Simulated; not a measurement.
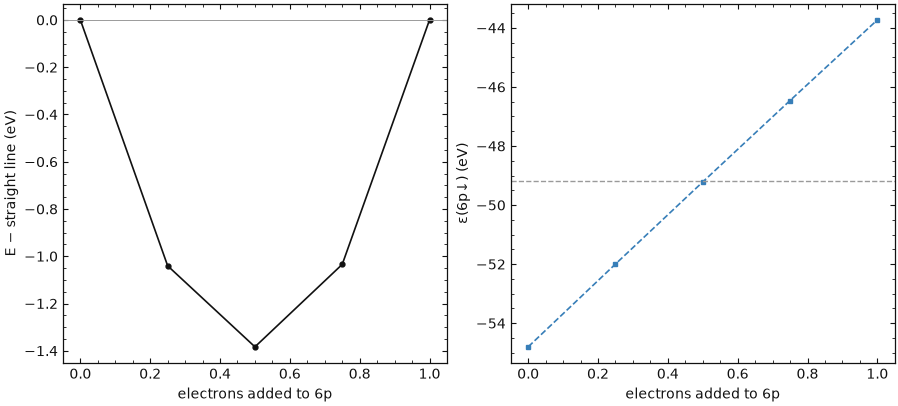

The calculation used the in-house radial solver at this level: scalar-relativistic Kohn-Sham, PBE, spin-polarised, spherical densities, finite nucleus. The occupation of the 6p shell is varied from Pa⁴⁺ ([Xe] 4f14 5d10 5f2 6s2 6p5 (high spin)) to Pa³⁺ ([Rn] 5f2 (high spin)), with spherical fractional occupations. The plot shows the total energy less the straight line between the end points, and the eigenvalue of 6p↓ (the dashed line is minus the energy to take the whole electron out).

Q: Describe the curve.

A: The curve is convex (below the straight line), with the largest deviation among the points computed, −1.38 eV, at 0.5. The end points differ by 49.2 eV, the energy to take the electron out. The eigenvalue, which is the slope of the energy (Janak's theorem), moves from −54.8 eV at 0 to −43.7 eV at 1; for a straight line it would stay constant, and a parabola would sag by an eighth of this change, scaled to a whole electron, 1.38 eV. Convexity is the mark of the delocalisation error, which puts fractional charges too low; for p, d and f shells the spherical spreading of the fraction adds to it. The shell lies under occupied ones, so the straight line is a guide here rather than an exact condition.

Time and hardware: 5 timed runs behind this took 0.34 to 0.39 s of wall time each (median 0.35 s), on one thread (processor not recorded).
